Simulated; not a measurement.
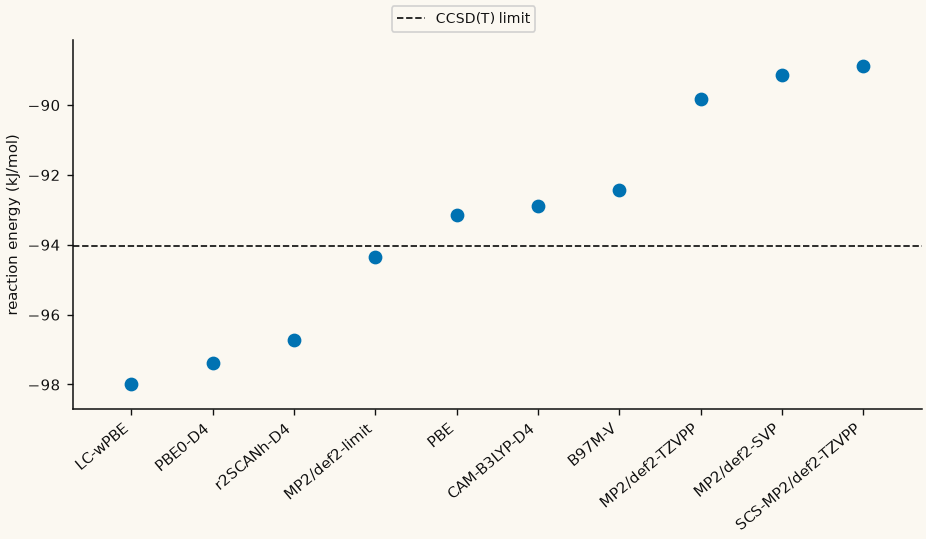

Electronic reaction energy of C₂H₅FSeSi (FC1([SeH])C[SiH2]1) + SiPH₅ ([SiH3]P) → SiPH₅Se (P[SiH2][SeH]) + C₂H₅FSi (FC1C[SiH2]1) (SMILES in brackets) at several levels (functionals in def2-TZVPP unless a basis is named), isolated molecules at PBE0-D4 triple-zeta geometries, minima by their frequencies, no zero-point or thermal terms. The line is frozen-core CCSD(T) at the basis limit (MP2 extrapolated from triple and quadruple zeta, plus CCSD(T) less MP2 in a smaller set). No dispersion term is added to LC-wPBE and PBE. The distance of MP2/def2-TZVPP, MP2/def2-SVP and SCS-MP2/def2-TZVPP to the limit includes basis error. The limit lies 4.5 kJ/mol from CCSD(T)/def2-TZVPP, so the line itself is uncertain by a part of that.

What do zero-point energy and temperature add?

Answer. Zero-point change 7.9 kJ/mol; at 298.15 K and 1 bar the CCSD(T) limit plus thermal terms gives an enthalpy of reaction of −86.0 and a free energy of −89.3 kJ/mol (harmonic PBE0-D4 modes, ideal gas).

Give the values.

Answer.
| level | kJ/mol | less CCSD(T) limit |
| --- | --- | --- |
| LC-wPBE | −98.0 | −4.0 |
| PBE0-D4 | −97.4 | −3.4 |
| r2SCANh-D4 | −96.7 | −2.7 |
| MP2/def2-limit | −94.4 | −0.3 |
| PBE | −93.1 | 0.9 |
| CAM-B3LYP-D4 | −92.9 | 1.1 |
| B97M-V | −92.4 | 1.6 |
| MP2/def2-TZVPP | −89.8 | 4.2 |
| MP2/def2-SVP | −89.1 | 4.9 |
| SCS-MP2/def2-TZVPP | −88.9 | 5.1 |
| CCSD(T) limit | −94.0 | 0.0 |

Note: no scalar relativity up to krypton; outer-core shells are correlated without core-valence functions, which makes the correlated values less sure.
